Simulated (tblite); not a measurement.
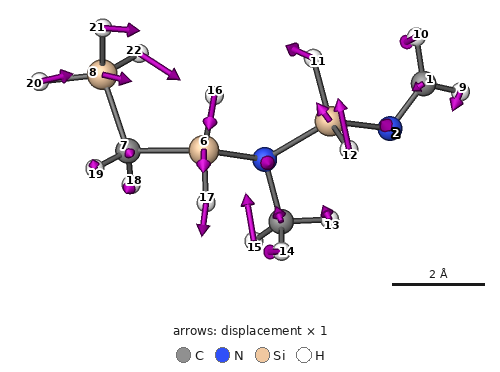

This is a relaxation of C$_{3}$H$_{14}$N$_{2}$Si$_{3}$. The starting structure is drawn; purple arrows show the displacements, at their true length. The two geometries are superimposed by the best rigid fit.

A ball-and-stick model, seen at a tilt.

Method: tblite 0.8.0, GFN2-xTB geometry optimisation, gas phase. 

Question: Which element moves most?

Answer: Hydrogen: up to 1.18 Å, against 0.69 Å for silicon.

Question: What did the optimiser do to the structure, and how much energy did it gain?

Answer: The atom that moves furthest after the best rigid fit is an H atom (1.18 Å). Largest moves by element: H 1.18 Å, Si 0.69 Å, N 0.69 Å, C 0.43 Å. Among the contacts that change: N–Si 1.802 → 1.728 Å, N–Si 1.784 → 1.733 Å, C–Si 1.855 → 1.903 Å, C–N 1.286 → 1.245 Å. Bond angles that change, for instance: Si–N–Si 106.5° → 122.2°, Si–N–C 108.2° → 120.2°, C–N–Si 123.2° → 132.2°. Groups turn about C–Si by about 30°. Over 238 geometry steps the energy falls by 0.789 eV.

Cost: the GFN2-xTB geometry optimisation behind this (22 atoms in its input) took 2.6 s (wall time) on one thread of Arm Neoverse V1, with a peak memory of 0.18 GiB. The host was shared with other jobs, which can slow a run.
